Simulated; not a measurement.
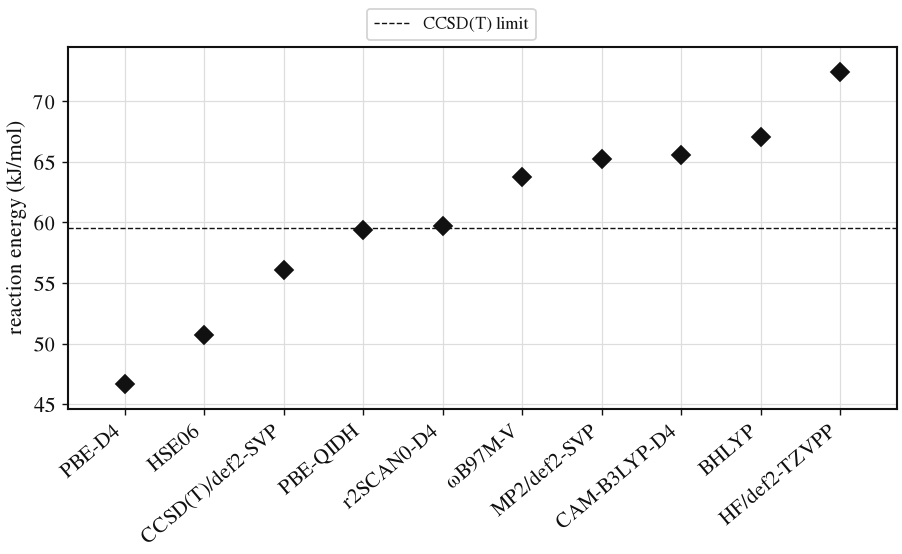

Electronic reaction energy of SiN₂H₆ (NN[SiH3]) + CH₅BO (BOC) → CH₇BOSi (COB[SiH3]) + N₂H₄ (NN) (SMILES in brackets) at several levels (functionals in def2-TZVPP unless a basis is named), isolated molecules at PBE0-D4 triple-zeta geometries, minima by their frequencies, no zero-point or thermal terms. The line is frozen-core CCSD(T) at the basis limit (MP2 extrapolated from triple and quadruple zeta, plus CCSD(T) less MP2 in a smaller set). PBE-QIDH holds a correlation term that converges slowly with the basis, so part of the distance to the limit is basis error. No dispersion term is added to HSE06, PBE-QIDH and BHLYP. The distance of CCSD(T)/def2-SVP and MP2/def2-SVP to the limit includes basis error.

**Which level comes closest to the line (CCSD(T) limit), and which misses most?**

Closest PBE-QIDH (59.4 kJ/mol), against 59.5 kJ/mol; farthest HF/def2-TZVPP (72.4 kJ/mol).

**What do zero-point energy and temperature add?**

Zero-point change 4.6 kJ/mol; at 298.15 K and 1 bar the CCSD(T) limit plus thermal terms gives an enthalpy of reaction of 64.7 and a free energy of 66.6 kJ/mol (harmonic PBE0-D4 modes, ideal gas).

Caveats: one conformer of each flexible molecule.
